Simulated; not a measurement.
Single-point calculation of C₃H₃FSZn

System: C₃H₃FSZn.
Method: RKS rPW86-PBE/def2-TZVPD.

The geometry comes from this level: PBE0-D4/def2-TZVP.

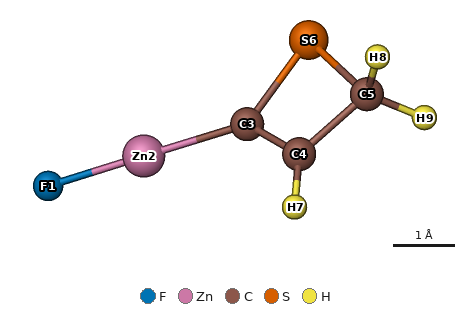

The structure (ball-and-stick view, seen at a tilt; atoms are numbered from 1 in the order of the input). Sticks mark near contacts.

### Outcome

```tsv
quantity	value
outcome	refused by the program
hardware	4 threads of Arm Neoverse V2, 23 GiB of memory available, shared host
```

A setting was made wrong on purpose: periodic. The program refused the input: “YAML parse error: error: line 2 column 3: crystal: missing field `lattice` (a structure is typed as `lattice` and `atoms`, a molecule's as `atoms` in Å alone, or read from a run's directory, `checkpoint`) --> <input>:2:3 | 1 | crystal: 2 | periodic: [true, true, true] | ^ crystal: missing field `lattice` (a structure …”

### The input
```yaml
crystal:
  periodic: [true, true, true]
  atoms:
    - {symbol: F, position_ang: [3.152288, -2.752070, -0.547643]}
    - {symbol: Zn, position_ang: [1.893538, -1.584889, -0.225446]}
    - {symbol: C, position_ang: [0.525851, -0.323901, 0.111772]}
    - {symbol: C, position_ang: [-0.575348, 0.065181, -0.555119]}
    - {symbol: C, position_ang: [-1.118856, 1.098658, 0.376430]}
    - {symbol: S, position_ang: [0.300532, 0.772552, 1.498197]}
    - {symbol: H, position_ang: [-0.977905, -0.264525, -1.505976]}
    - {symbol: H, position_ang: [-1.123102, 2.124689, 0.003312]}
    - {symbol: H, position_ang: [-2.076999, 0.864305, 0.844473]}
basis:
  gaussian: {orbitals: def2-TZVPD}
hamiltonian: {xc: {name: rPW86-PBE}}
```

Launched with:
```bash
dft run in.yaml --threads 4 --pin off --events-out ev --progress --plain --max-ram 10444MiB
```

### Output
```
Error: YAML parse error: error: line 2 column 3: crystal: missing field `lattice` (a structure is typed as `lattice` and `atoms`, a molecule's as `atoms` in Å alone, or read from a run's directory, `checkpoint`)
 --> <input>:2:3
  |
1 | crystal:
2 |   periodic: [true, true, true]
  |   ^ crystal: missing field `lattice` (a structure is typed as `lattice` and `atoms`, a molecule's as `atoms` in Å alone, or read from a run's directory, `checkpoint`)
3 |   atoms:
4 |     - {symbol: F, position_ang: [3.152288, -2.752070, -0.547643]}
  |
```

Cost: the run behind this (9 atoms in its input) lasted 0.05 s of wall time on 4 threads of Arm Neoverse V2. The machine was shared with other jobs. The program was a development build.
